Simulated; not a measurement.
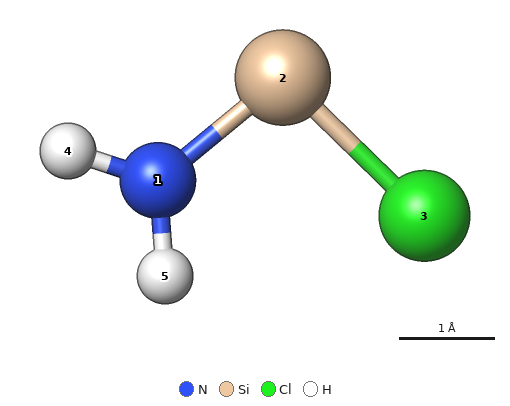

Fig. 1: The input geometry (ball-and-stick view, seen on its broad side; atoms are numbered from 1 in the order of the input).

Single-point calculation, with input and output: SiNH2Cl

- system: SiNH2Cl
- method: revPBE0/aug-cc-pVDZ, RKS, dispersion D4

**The input**
```yaml
crystal:
  periodic: [false, false, false]
  atoms:
    - {symbol: N, position_ang: [-2.360190, 1.156920, 2.359700]}
    - {symbol: Si, position_ang: [-0.694530, 1.234930, 1.984260]}
    - {symbol: Cl, position_ang: [-0.227900, -0.705280, 2.590410]}
    - {symbol: H, position_ang: [-2.975860, 1.943150, 2.258930]}
    - {symbol: H, position_ang: [-2.834490, 0.339380, 2.712820]}
basis:
  gaussian:
    orbitals: aug-cc-pVDZ
    ghost_atoms: [{symbol: Li, position_ang: [2.165240, -0.716370, -3.313640]}, {symbol: Li, position_ang: [1.295080, -0.794060, -1.217210]}]
hamiltonian:
  xc: {name: revPBE0}
  dispersion: d4
```

Run on 1 thread of Intel Xeon @ 2.50GHz (Skylake/Cascade Lake), 189 GiB of memory available, shared host.

Command:
```bash
dft run in.yaml --threads 1 --pin off --max-ram 2610MiB --events-out events.jsonl --progress --plain --runs-dir runs
```

**What the program printed**
```
Functional definition: revPBE0
  name "revPBE0"
  parameter a = 0.25
  parameter kappa = 1.245
  parameter beta = 0.06672455060314922
  exchange = (1 - a)*pbe_x(kappa = kappa, mu = beta*pi^2/3) + a*exact_x
  correlation = pbe_c(beta = beta)
1279 factors; their error is unknown
mean field evaluation 1: about -21913.0333 eV, gradient 6.0e1 eV
mean field evaluation 2: about -21891.0431 eV, gradient 1.0e2 eV
mean field evaluation 4: about -21920.2518 eV, gradient 4.4e0 eV
mean field evaluation 8: about -21920.4400 eV, gradient 1.5e-1 eV
mean field -21920.44004477 eV, -805.5613134375 hartree, gradient 8.7e-5 eV, S^2 0.000000; 0 other end points of the search recorded, 0 dependent functions left out
reference -21920.44010808 eV, -805.5613157639 hartree; 20, 20 occupied and 121, 121 virtual orbitals, 1279 factors
Total energy: -21920.70359971 eV, -805.5709989029 hartree
```

**Results in brief**

```json
{"quantity": "outcome", "value": "converged"}
{"quantity": "total energy", "value": "−805.570999 hartree"}
{"quantity": "SCF energy", "value": "−805.561316 hartree"}
{"quantity": "dispersion energy", "value": "−0.009683 hartree"}
{"quantity": "basis functions", "value": "141"}
{"quantity": "SCF solution under orbital rotations", "value": "stable"}
{"quantity": "wall time", "value": "14 s"}
{"quantity": "peak memory", "value": "0.26 GiB"}
```
